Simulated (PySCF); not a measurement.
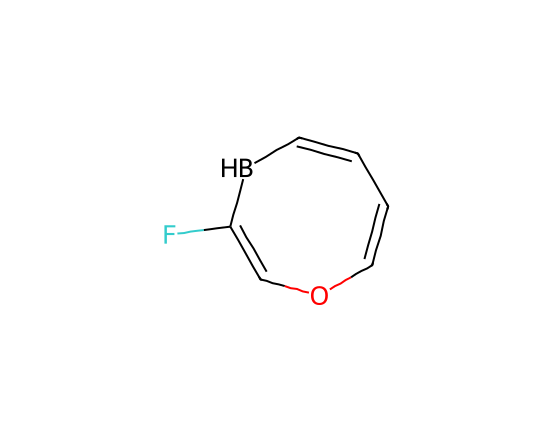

Computed geometry: GFN2-xTB optimisation. No frequency run is at hand to confirm it as a minimum. Method: B3LYP/def2-SVPD, gas phase (PySCF 2.14.0). Excitations: vertical, linear response.

### Give the HOMO–LUMO gap at this level.

4.52 eV.

### What is the mean static polarisability?

88.3 bohr³.

### Estimate the HOMO energy (Kohn–Sham orbital).

−7.11 eV.

### Give the lowest vertical singlet excitation at this level.

3.69 eV.

The geometry is semi-empirical. Around B such bond lengths and angles can be off by a tenth of an ångström or more and by several degrees, and values that hang on the shape move with them.

Timing: the TDDFT B3LYP/def2-SVPD run behind this (15 atoms in its input) took 85 s (wall time) on one thread of Arm Neoverse N1, with a peak memory of 0.94 GiB. The host was shared, so the time is rough.
